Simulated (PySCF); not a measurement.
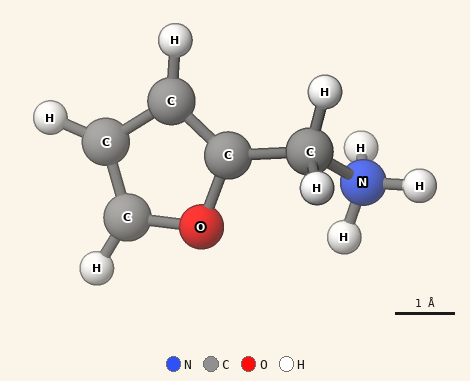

Fig. 1: The structure (ball-and-stick view, seen at a tilt).

# Run report: C5H8NO (charge +1), spin–spin coupling calculation

- system: C5H8NO, charge +1, SMILES [NH3+]Cc1ccco1
- method: CAM-B3LYP/pcSseg-0 indirect spin-spin coupling, non-relativistic, gas phase (PySCF 2.14.0)

Some settings of this run were made unusual or wrong on purpose. The geometry comes from this level: GFN2-xTB.

**Input**
```
{"job": {"kind": "j", "xc": "CAM-B3LYP", "basis": "pcSseg-0", "scf": {"max_cycle": 56}}, "charge": 1, "multiplicity": 1}
N     -2.120918     0.029253    -0.461633
C     -1.208144     0.433586     0.669236
C      0.195963     0.113997     0.301075
C      1.161594    -0.658199     0.876787
C      2.304368    -0.536665     0.049486
C      1.948612     0.291007    -0.969410
O      0.674545     0.693710    -0.833594
H     -1.780271     0.484473    -1.321409
H     -3.092889     0.314326    -0.288171
H     -2.086954    -0.989536    -0.601454
H     -1.334555     1.508882     0.821456
H     -1.489541    -0.096600     1.578333
H      1.079387    -1.230200     1.777318
H      3.254601    -1.003178     0.200584
H      2.489788     0.653134    -1.820516
```

The first line tells a small driver script what to run in PySCF; the rest is the geometry in Å.

Command:
```bash
OMP_NUM_THREADS=1 python <driver script> task.json out
```

**Output**
```
final grid: 121216 points
cycle   1  E = -324.0767904973  dE =  1.792e+00  |g| = 4.970e-01  |ddm| = 3.870e+00
cycle   2  E = -324.0900820866  dE = -1.329e-02  |g| = 5.485e-01  |ddm| = 1.229e+00
cycle   3  E = -324.1479964647  dE = -5.791e-02  |g| = 3.322e-02  |ddm| = 4.539e-01
cycle   4  E = -324.1481391461  dE = -1.427e-04  |g| = 3.364e-02  |ddm| = 7.752e-02
cycle   5  E = -324.1483636539  dE = -2.245e-04  |g| = 5.340e-03  |ddm| = 3.304e-02
cycle   6  E = -324.1483706697  dE = -7.016e-06  |g| = 2.872e-03  |ddm| = 9.706e-03
cycle   7  E = -324.1483730553  dE = -2.386e-06  |g| = 7.782e-04  |ddm| = 3.889e-03
cycle   8  E = -324.1483732506  dE = -1.953e-07  |g| = 2.865e-04  |ddm| = 1.523e-03
cycle   9  E = -324.1483732823  dE = -3.167e-08  |g| = 7.687e-05  |ddm| = 4.996e-04
cycle  10  E = -324.1483732846  dE = -2.305e-09  |g| = 2.244e-05  |ddm| = 1.818e-04
cycle  11  E = -324.1483732847  dE = -1.305e-10  |g| = 8.806e-06  |ddm| = 2.979e-05
converged SCF energy = -324.1483732847

Indirect spin-spin couplings (Hz)
  i      j    bonds     total        FC       PSO       DSO        SD
  0 N    1 C    1    -12.283   -10.548    -0.755    -0.086    -0.894
  0 N    2 C    2      3.037     2.958     0.056    -0.023     0.045
  0 N    3 C    3     -3.715    -3.720    -0.033     0.019     0.019
  0 N    4 C    4      1.652     1.631    -0.010     0.024     0.008
  0 N    5 C    4     -2.936    -2.941    -0.003     0.025    -0.017
  0 N    6 O    3      0.264     0.332    -0.070     0.008    -0.005
  0 N    7 H    1    -77.086   -75.383    -1.724    -0.331     0.352
  0 N    8 H    1    -75.712   -73.903    -1.859    -0.300     0.350
  0 N    9 H    1    -76.090   -74.317    -1.807    -0.318     0.352
  0 N   10 H    2     -0.372    -0.307    -0.157     0.056     0.037
  0 N   11 H    2      0.851     0.908    -0.153     0.072     0.024
  0 N   12 H    4      0.986     0.946    -0.047     0.078     0.010
  0 N   13 H    5     -0.313    -0.375    -0.052     0.109     0.005
  0 N   14 H    5      0.992     0.919    -0.034     0.094     0.013
  1 C    2 C    1    123.396   124.430    -1.344     0.309         -
  1 C    3 C    2     10.487    10.542    -0.037    -0.018         -
  1 C    4 C    3      5.362     5.413     0.028    -0.080         -
  1 C    5 C    3      3.635     3.646     0.086    -0.097         -
  1 C    6 O    2    -17.500   -17.683     0.198    -0.014         -
  1 C    7 H    2     -4.527    -4.653     0.305    -0.179         -
  1 C    8 H    2     -3.198    -3.226     0.336    -0.308         -
  1 C    9 H    2     -4.343    -4.420     0.326    -0.249         -
  1 C   10 H    1    165.078   163.576     0.535     0.967         -
  1 C   11 H    1    160.852   159.379     0.521     0.952         -
  1 C   12 H    3      1.716     1.737     0.030    -0.051         -
  1 C   14 H    4      0.229     0.462     0.153    -0.386         -
  2 C    3 C    1    159.502   167.124    -7.936     0.314         -
  2 C    4 C    2     -1.953    -2.051     0.065     0.033         -
  2 C    5 C    2     16.088    16.638    -0.556     0.006         -
  2 C    6 O    1     27.344    20.858     6.674    -0.188         -
  2 C    7 H    3      2.527     2.461    -0.148     0.214         -
  2 C    8 H    3      6.984     7.309     0.117    -0.442         -
  2 C    9 H    3      1.270     1.146    -0.052     0.176         -
  2 C   10 H    2    -13.455   -13.472    -0.075     0.092         -
  2 C   11 H    2     -5.809    -5.716    -0.205     0.112         -
  2 C   12 H    2      4.002     5.333    -1.060    -0.272         -
  2 C   13 H    3      7.931     8.361     0.092    -0.522         -
  2 C   14 H    3      6.599     7.154     0.075    -0.630         -
  3 C    4 C    1    119.068   124.001    -5.191     0.257         -
  3 C    5 C    2     -7.229    -7.069    -0.170     0.010         -
  3 C    6 O    2     -3.118    -4.970     1.848     0.004         -
  3 C    7 H    4     -0.438    -0.294     0.115    -0.259         -
  3 C    8 H    4      0.208     0.404     0.166    -0.363         -
  3 C    9 H    4     -0.180    -0.171    -0.001    -0.007         -
  3 C   10 H    3      4.833     5.006     0.130    -0.303         -
  3 C   11 H    3      1.933     2.107    -0.262     0.088         -
  3 C   12 H    1    193.773   192.431     0.351     0.991         -
  3 C   13 H    2     -1.109    -0.064    -0.673    -0.371         -
  3 C   14 H    3      6.163     6.770    -0.004    -0.603         -
  4 C    5 C    1    150.425   158.750    -8.586     0.261         -
  4 C    6 O    2      1.772     0.130     1.634     0.008         -
  4 C   10 H    4     -2.090    -1.835     0.058    -0.314         -
  4 C   11 H    4     -0.366    -0.161     0.075    -0.279         -
  4 C   12 H    2     -1.891    -0.864    -0.658    -0.369         -
  4 C   13 H    1    200.981   199.548     0.494     0.939         -
  4 C   14 H    2      5.592     6.893    -0.799    -0.503         -
  5 C    6 O    1     25.626    17.883     7.906    -0.162         -
  5 C    7 H    5     -0.267    -0.123    -0.012    -0.132         -
  5 C    9 H    5     -0.260    -0.119     0.038    -0.180         -
  5 C   10 H    4      2.196     2.449     0.073    -0.325         -
  5 C   12 H    3      7.890     8.434     0.035    -0.578         -
  5 C   13 H    2      3.240     4.823    -1.183    -0.400         -
  5 C   14 H    1    228.587   227.502     0.023     1.061         -
  6 O    8 H    4      0.256     0.125    -0.043     0.174         -
  6 O   10 H    3     -0.892    -0.844    -0.004    -0.045         -
  6 O   11 H    3     -5.453    -5.734     0.045     0.236         -
  6 O   12 H    3     -1.817    -2.363     0.227     0.318         -
  6 O   13 H    3     -3.543    -4.064     0.198     0.324         -
  6 O   14 H    2    -19.900   -20.985     0.947     0.138         -
  7 H    8 H    2    -12.305    -9.865     1.577    -4.018         -
  7 H    9 H    2    -12.582   -10.335     1.456    -3.704         -
  7 H   10 H    3      1.084     1.395     0.130    -0.442         -
  7 H   11 H    3      5.980     7.976     1.283    -3.279         -
  7 H   12 H    5     -0.718     0.054     0.516    -1.288         -
  7 H   13 H    6     -0.671    -0.026     0.398    -1.042         -
  7 H   14 H    6     -0.202     0.047     0.097    -0.346         -
  8 H    9 H    2    -12.220    -9.714     1.613    -4.119         -
  8 H   10 H    3      1.118     1.411     0.103    -0.396         -
  8 H   11 H    3      0.582     1.173     0.237    -0.827         -
  8 H   12 H    5     -0.704    -0.039     0.458    -1.123         -
  8 H   13 H    6     -0.677     0.056     0.480    -1.213         -
  8 H   14 H    6     -0.823    -0.065     0.442    -1.200         -
  9 H   10 H    3      6.468     8.475     1.332    -3.338         -
  9 H   11 H    3      1.726     2.071     0.095    -0.440         -
  9 H   13 H    6     -0.472    -0.022     0.303    -0.753         -
  9 H   14 H    6     -0.519     0.038     0.302    -0.860         -
 10 H   11 H    2    -13.250   -12.160     0.969    -2.059         -
 10 H   12 H    4     -1.648    -0.994     0.465    -1.119         -
 10 H   13 H    5     -0.374     0.423     0.522    -1.320         -
 10 H   14 H    5     -1.486    -0.740     0.417    -1.164         -
 11 H   12 H    4      0.348    -0.128    -0.479     0.954         -
 11 H   13 H    5     -0.469     0.176     0.467    -1.112         -
 11 H   14 H    5     -0.666     0.292     0.615    -1.573         -
 12 H   13 H    3      2.720     3.366     0.288    -0.934         -
 12 H   14 H    4     -1.523    -0.084     0.815    -2.254         -
 13 H   14 H    3      1.646     2.481     0.345    -1.181         -
```

**Outcome**

- outcome: converged
- total energy: −324.148373 hartree
- HOMO: −12.29 eV
- LUMO: −3.68 eV
- hardware: 1 CPU thread, shared host
- wall time: 15 s
- peak memory: 0.64 GiB

Some settings of this run were drawn to be unusual or wrong. It converged; results that depend on the unusual settings are not reference values.

Hardware: one thread of Arm Neoverse V1. The machine was shared with other jobs.
